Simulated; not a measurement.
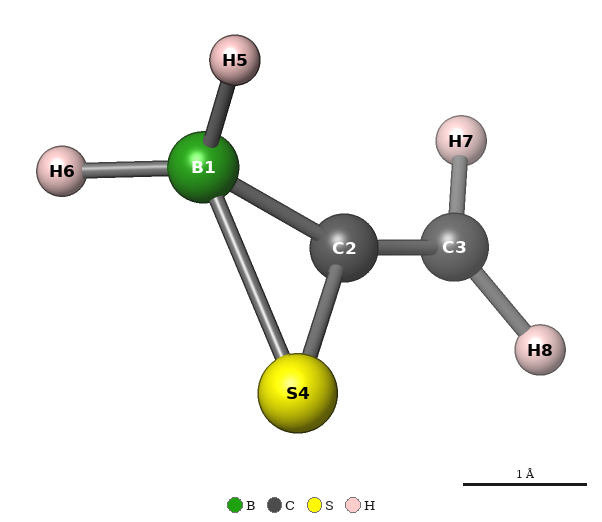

Orthographic view. Depth is shown by fading: the farther an atom, the more it takes the colour of the background. State: charge −1, singlet. Computed geometry: PBE-D4/def2-SVPD optimisation. No frequency run is at hand to confirm it as a minimum.

Write a Z-matrix (Å, degrees) in the order of the atom numbers, with these reference atoms: 2 to 1; 3 to 2, 1; 4 to 2, 3, 1; 5 to 1, 2, 3; 6 to 1, 5, 2; 7 to 3, 2, 1; 8 to 3, 7, 2.

```
B  
C    1   1.551
C    2   1.351   1   151.7
S    2   1.778   3   132.8   1   180.0
H    1   1.229   2   119.8   3   -79.1
H    1   1.229   5   116.8   2  -158.8
H    3   1.105   2   120.0   1     0.0
H    3   1.105   7   117.4   2   180.0
```

Time and hardware: the run behind this (8 atoms in its input) took 17 s of wall time on 2 threads of Arm Neoverse V2. The host was shared with other jobs. The program was a development build.
